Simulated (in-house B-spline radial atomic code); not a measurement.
Np⁷⁹⁺ (Z = 93, 14 electrons) in the configuration [Ne] 3s2 3p1 5f1 (3p1/2: 1, 5f7/2: 1). Theory: Dirac-Hartree-Fock, average of configuration, Fermi nucleus, basis-set limit (computed with an in-house B-spline radial code).

```
Z = 93
electrons = 14.0
configuration = 1s2 2s2 2p6 3s2 3p-1 5f+1
hamiltonian = dirac
method = hf
spin_polarised = False
nucleus = fermi
rms_radius = 5.743554869145866
mass_number = 237
atomic_mass = 237.04817164
speed_of_light = 137.035999084
```

Wanted: the large and small radial components of the 5f7/2 spinor.

The spinor has κ = −4: the large component has l = 3 and 1 radial node (r = 0.245 bohr), the small one has l = 4. The small component carries 0.35 % of the norm; ⟨r⟩ = 0.387 bohr and the eigenvalue is −3526 eV.

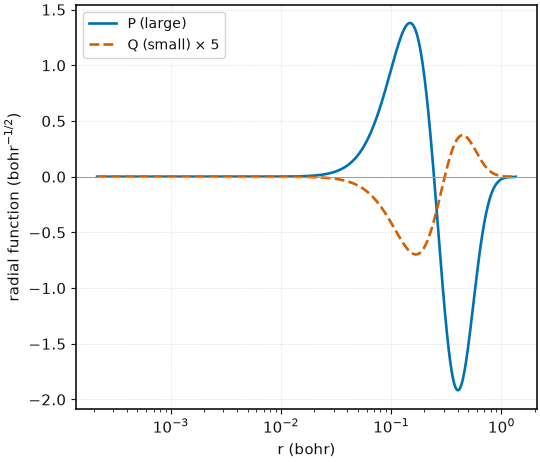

Time and hardware: the run behind this needed 0.25 s on one thread (processor not recorded).
